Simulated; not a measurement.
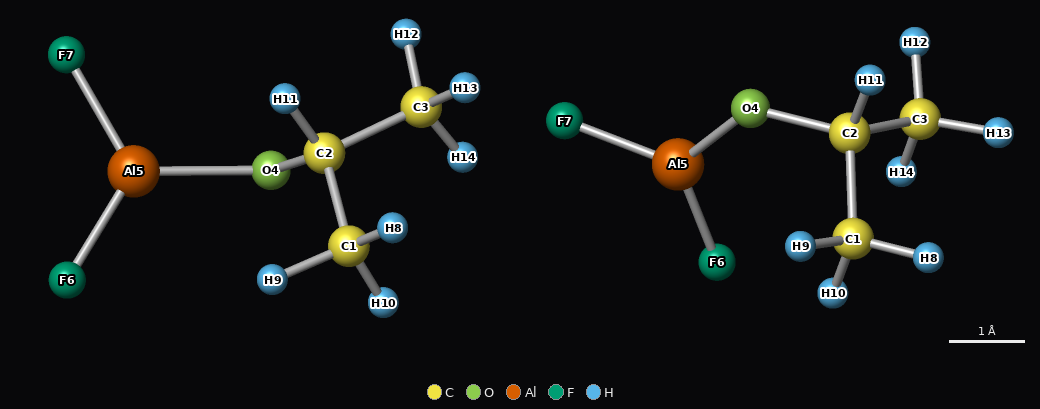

Two geometries of C₃H₇AlF₂O (coarse preliminary run), drawn at one scale. One is the start of a relaxation, the other its converged end. The picture is a ball-and-stick view, seen at a tilt.

These are results of an electronic-structure code, RKS PBE-D4/def2-SVP, not measurements. Set-up: force threshold 0.03 eV/Å; at most 200 steps.

Which one is relaxed?

The right one is the relaxed one. The start comes from a force field. F6 moves most after the best rigid fit: 2.38 Å. Largest moves by element: F 2.38 Å, O 1.64 Å, H 1.18 Å, C 0.60 Å, Al 0.38 Å. Some distances before and after: O4–Al5 1.873 → 1.702 Å, Al5–F7 1.826 → 1.662 Å, Al5–F6 1.805 → 1.671 Å, C1–H9 1.178 → 1.108 Å. Among the angles between lasting bonds that change: C2–O4–Al5 113.0° → 128.1°, H8–C1–H10 113.5° → 107.9°, O4–C2–H11 111.4° → 105.9°. Among other motions, groups turn about C2–O4 by about 145°, O4–Al5 by about 85°. After 26 accepted moves (28 points after the start) the energy has fallen by 132.0 kJ/mol. Largest force component: 3 eV/Å at the start, 0.029 eV/Å at the end. The line search rejected the trial steps at points 12, 20 of the run, counted from 0.

Run time: the run behind this (14 atoms in its input) took 51 s (wall time) on 4 threads of Arm Neoverse V2. Command: `dft run in.yaml --threads 4 --pin off --events-out ev --progress --plain --max-ram 11315MiB`. The host was shared, so the time is rough. The program was a development build.
